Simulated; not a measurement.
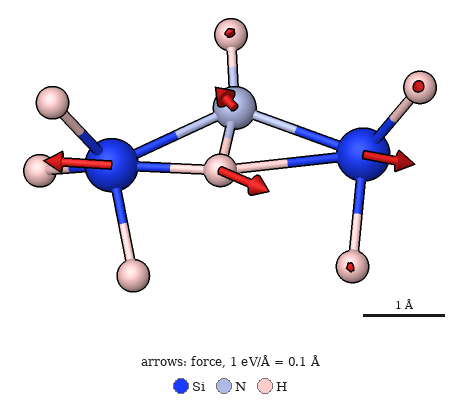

Starting geometry of Si2NH7 with the computed forces as red arrows. A ball-and-stick model, seen at a tilt.

It is one of the separated reactants of a reaction.

Level of theory: RKS PBE-D4/def2-SVP.

The input:
```yaml
crystal:
  periodic: [false, false, false]
  atoms:
    - {symbol: Si, position_ang: [-1.042933, 0.758335, -0.879905]}
    - {symbol: N, position_ang: [0.119926, 0.500358, 0.368697]}
    - {symbol: Si, position_ang: [0.995707, -0.935337, 0.755455]}
    - {symbol: H, position_ang: [-1.373472, -0.567233, -1.458491]}
    - {symbol: H, position_ang: [-0.532341, 1.645221, -1.962529]}
    - {symbol: H, position_ang: [0.198275, -0.351179, -0.187312]}
    - {symbol: H, position_ang: [0.361940, 1.317233, 0.912960]}
    - {symbol: H, position_ang: [0.403262, -2.042342, -0.034927]}
    - {symbol: H, position_ang: [0.897482, -1.242858, 2.208464]}
    - {symbol: H, position_ang: [2.444697, -0.827237, 0.426709]}
basis:
  gaussian: {orbitals: def2-SVP}
hamiltonian: {xc: pbe, dispersion: d4}
relax: {f_tol: 0.03, max_steps: 250}
```

Launched with:
```bash
dft run in.yaml --threads 2 --pin off --events-out ev --progress --plain --max-ram 4352MiB
```

Question: Is this structure relaxed? If not, where do the atoms go?

Answer: It isn't relaxed: the largest force vector, on Si3, is 8.64 eV/Å. The final displacements have little in common with the starting forces (cosine between the two patterns 0.03). After 25 accepted moves (27 points after the start) the energy has fallen by 140.7 kcal/mol. The largest force component goes from 7.1 to 0.019 eV/Å. The line search rejected the trial steps at points 14, 18 of the run. The forces were under the threshold at step 19, but the run went on from there. The atom that moves furthest after the best rigid fit is H6 (1.46 Å). By element the largest moves are H 1.46 Å, Si 0.74 Å, N 0.69 Å. Among the contacts that change: Si3–H6 1.366 → 2.440 Å, Si1–H6 1.803 → 2.649 Å, Si1–N2 1.726 → 2.089 Å, N2–Si3 1.726 → 1.825 Å. Bonds break: Si3–H6 (1.37 → 2.44 Å). Among the angles between lasting bonds that change: Si3–N2–H6 52.3° → 114.6°, H6–N2–H7 161.7° → 106.8°, Si1–N2–H6 77.4° → 111.7°. Cost: 41 s on 2 threads of Arm Neoverse V1, with other jobs on the host.
